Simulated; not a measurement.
C2H6AlCl2N

```tsv
atom	x (Å)	y (Å)	z (Å)
Al	-0.8443	-0.3706	-0.7641
C	0.3077	-0.8076	0.9342
Cl	-0.2839	-1.6678	-2.3195
Cl	-2.8305	-0.3267	-0.0709
N	-0.2048	1.4015	-0.9311
C	0.8123	0.9741	-0.1672
H	-0.1128	-1.8186	0.7772
H	-0.1399	-0.4075	1.8431
H	1.3737	-0.9752	1.0710
H	-0.7999	2.0625	-0.4419
H	1.6166	0.4526	-0.6796
H	1.1058	1.4831	0.7487
```

A transition-state structure; geometry: PBE0-D4/def2-TZVP.

All numbers below come from RKS PBE0-D4/def2-TZVPP.

### What will maps of the electron density and electron localisation function show?

Al–Cl (2.10 Å): ρ at the midpoint is about 0.74 e/Å³; the ELF peaks at about 0.85 in the valence shell of Cl, 0.9 Å from its nucleus, and is about 0.80 at the midpoint.
C–Al (2.22 Å): the density is about 0.4 e/Å³ at the midpoint; the ELF peaks at about 0.65 in the valence shell of C, 0.7 Å from its nucleus, and is about 0.35 at the midpoint.

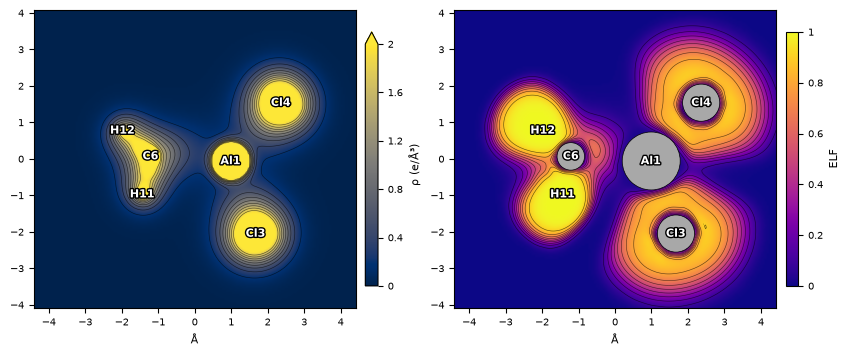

Computed electron density and electron localisation function on the plane of atoms Cl3, Al1 and Cl4, in this order. Grey discs cover the atomic cores in the ELF map. 

The PBE0-D4/def2-TZVPP run behind this (12 atoms in its input) took 6.5 s of wall time on 8 threads of Intel Xeon at 2.5 GHz. Command: `dft run in.yaml --threads 8 --pin off --events-out ev --progress --plain --max-ram 19148MiB`. The host was shared, so the time is rough. The program was a development build.
